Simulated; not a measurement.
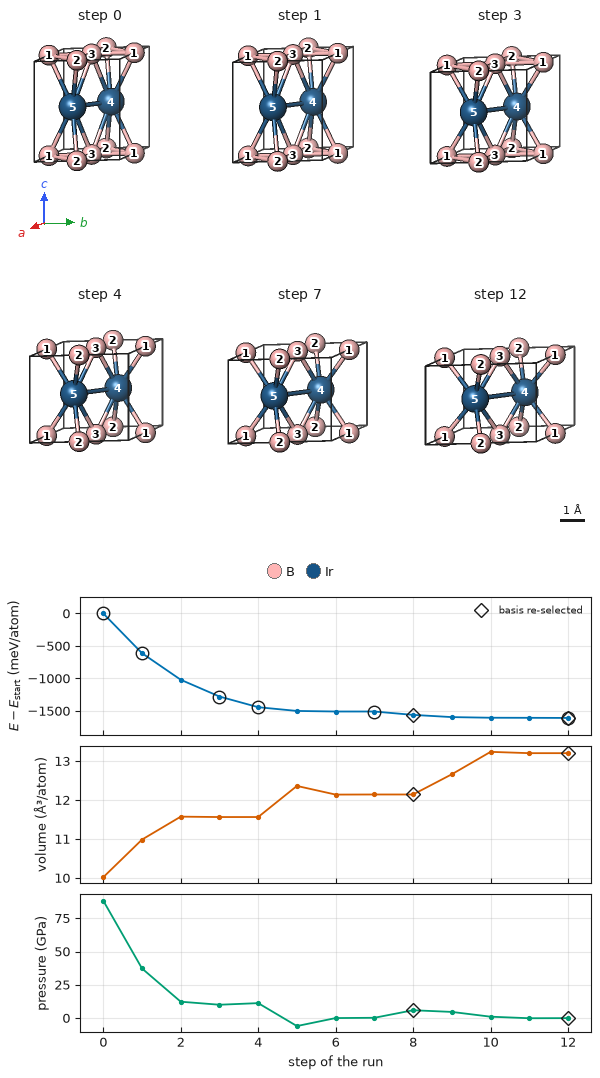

Frames of a relaxation of crystalline B3Ir2 (a generated structure, set up in P6/mmm) (coarse preliminary run), marked on the history of the run. The picture is a ball-and-stick view of the cell of the calculation, seen slightly off an axis.

The calculation used DFT PBE, scalar-relativistic, plane waves, PAW.

The input:
```yaml
crystal:
  lattice:
    - [3.66819078, 0.0, 0.0]
    - [-1.83409539, 3.1767464, 0.0]
    - [0.0, 0.0, 4.29875635]
  atoms:
    - { symbol: B, position: [0.5, 0.0, 0.0] }
    - { symbol: B, position: [0.0, 0.5, 0.0] }
    - { symbol: B, position: [0.5, 0.5, 0.0] }
    - { symbol: Ir, position: [0.33333333, 0.66666667, 0.5] }
    - { symbol: Ir, position: [0.66666667, 0.33333333, 0.5] }
basis:
  ecutwfc: 420
kpoints:
  mp_grid: { grid: [6, 6, 4] }
hamiltonian:
  xc: pbe
scf:
  occupations: { method: gaussian, width: 0.1 }
  lower_state_search: "off"
output:
  forces: true
  stress: true
  eigenvalues: true
relax:
  adjacent_minimum: "off"
  f_tol: 0.04
  max_steps: 70
  cell: { stress_tol: 0.4 }
```

Launched with:
```bash
dft run input.yaml --threads 1 --pin off --max-ram 2560MiB --backend cpu --events-out ev --progress --plain --runs-dir out
```

Question: What happens along the run?

Answer: The atoms keep their places relative to the cell (all moves are under 0.005 Å). The volume changes by +31.8 %, with a = b 3.668 → 4.757 Å (+29.7 %), c 4.299 → 3.369 Å (−21.6 %). Near-neighbour distances that change, for instance: Ir4–Ir5 2.118 → 2.746 Å, B1–B2 1.834 → 2.379 Å, B1–Ir4 2.396 → 2.173 Å. Among the angles between lasting bonds that change: Ir4–B1–Ir4 127.5° → 101.6°. The space group stays P6/mmm (No. 191). Over 10 accepted moves (12 points after the start) the energy falls by 1607 meV per atom. All forces vanish by symmetry, so only the cell relaxes. The pressure goes from 88.23 to −0.06 GPa. The SCF was repeated twice at an unchanged geometry on a basis and grid sized afresh for the cell, which shifted the energy by 51.9 meV per atom at most. From step 0 to 1: volume +9.6 %, energy −611 meV per atom. From step 1 to 3: volume +5.3 %, energy −667 meV per atom. From step 3 to 4: energy −164 meV per atom. From step 4 to 7: volume +5.0 %, energy −66.4 meV per atom. From step 7 to 12: volume +8.7 %, energy −99.0 meV per atom.

| step | E − E(0), meV/atom | pressure, GPa | volume, Å³/atom | note |
| --- | --- | --- | --- | --- |
| 0 | 0.00 | 88.23 | 10.019 |  |
| 1 | -611.04 | 37.28 | 10.985 |  |
| 2 | -1019.84 | 12.29 | 11.574 |  |
| 3 | -1277.80 | 10.01 | 11.564 |  |
| 4 | -1441.98 | 11.22 | 11.564 |  |
| 5 | -1499.54 | -6.02 | 12.363 |  |
| 6 | -1508.22 | -0.01 | 12.140 |  |
| 7 | -1508.36 | 0.20 | 12.143 |  |
| 8 | -1560.21 | 5.88 | 12.143 | same geometry, new basis |
| 9 | -1594.35 | 4.61 | 12.662 |  |
| 10 | -1604.03 | 1.03 | 13.238 |  |
| 11 | -1605.32 | -0.14 | 13.204 |  |
| 12 | -1607.32 | -0.06 | 13.204 | same geometry, new basis |

Cost: the PBE cell relaxation behind this (5 atoms in its input) took 13 s of wall time on one thread of Intel Xeon 6975P-C (Granite Rapids), with a peak memory of 0.4 GiB. The host was shared, so the time is rough. The program was a development build.
